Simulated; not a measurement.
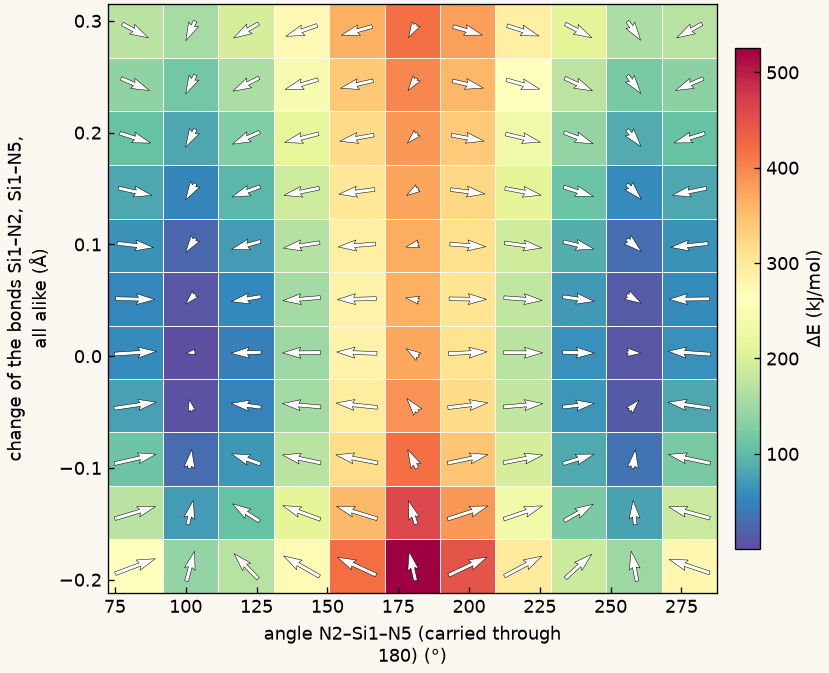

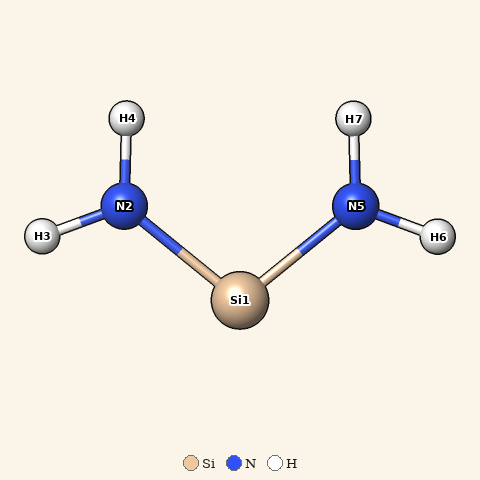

Energy landscape of Si(NH2)2. First axis: angle N2–Si1–N5 (carried through 180). Second axis: change of the bonds Si1–N2, Si1–N5, all alike. Nothing is relaxed (all other coordinates rigid). The grid has 11 × 11 points. Points are written as (first, second). All energies are given in kJ/mol relative to the relaxed molecule at the same level. Energies and slopes of some neighbouring points disagree (a jump in structure or state, or too coarse a mesh). Method: RKS r2SCAN0-D4/def2-TZVP.

Drawn: one coloured cell a grid point, arrows along the force (downhill), their lengths compressed. The second picture is the structure at the lowest point.

Question: Summarise what can be read from the map.

Answer: The lowest grid point is at (101.7°, 0.003 Å), 0.35 kJ/mol from the relaxed molecule at the same level. Some other grid points that lie below all their computed neighbours, which need not make them true minima: (258.3°, 0.003 Å) (7 kJ/mol higher). The highest grid point, (180.0°, −0.188 Å), lies 525 kJ/mol above the lowest.

The values on the grid:

| second ↓, first → | 82.2 | 101.7 | 121.3 | 140.9 | 160.4 | 180.0 | 199.6 | 219.1 | 238.7 | 258.3 | 277.8 |
| --- | --- | --- | --- | --- | --- | --- | --- | --- | --- | --- | --- |
| 0.291 | 172 | 154 | 196 | 274 | 364 | 418 | 379 | 291 | 208 | 159 | 170 |
| 0.243 | 137 | 116 | 160 | 242 | 341 | 400 | 357 | 261 | 173 | 121 | 135 |
| 0.195 | 106 | 81 | 126 | 214 | 320 | 385 | 338 | 234 | 140 | 86 | 105 |
| 0.147 | 80 | 50 | 96 | 188 | 303 | 374 | 323 | 210 | 111 | 56 | 80 |
| 0.099 | 62 | 25 | 72 | 168 | 290 | 367 | 312 | 190 | 87 | 31 | 63 |
| 0.051 | 53 | 8 | 54 | 154 | 283 | 367 | 307 | 177 | 70 | 14 | 56 |
| 0.003 | 57 | 0 | 46 | 148 | 284 | 373 | 309 | 172 | 62 | 7 | 61 |
| −0.044 | 74 | 6 | 49 | 152 | 294 | 389 | 320 | 177 | 65 | 12 | 80 |
| −0.092 | 111 | 28 | 68 | 172 | 317 | 417 | 344 | 197 | 84 | 34 | 120 |
| −0.140 | 172 | 71 | 106 | 210 | 357 | 461 | 384 | 234 | 122 | 77 | 184 |
| −0.188 | 262 | 140 | 170 | 272 | 419 | 525 | 447 | 296 | 185 | 146 | 279 |

Each point was launched as `dft run input.yaml --threads 1 --pin off --max-ram 2560MiB --backend cpu --events-out ev --progress --plain --runs-dir out`. Time for the 121 points that were run: 8.3 min on 1 thread of AMD EPYC 7R43 64-Core Processor (Zen 3), on a shared host.
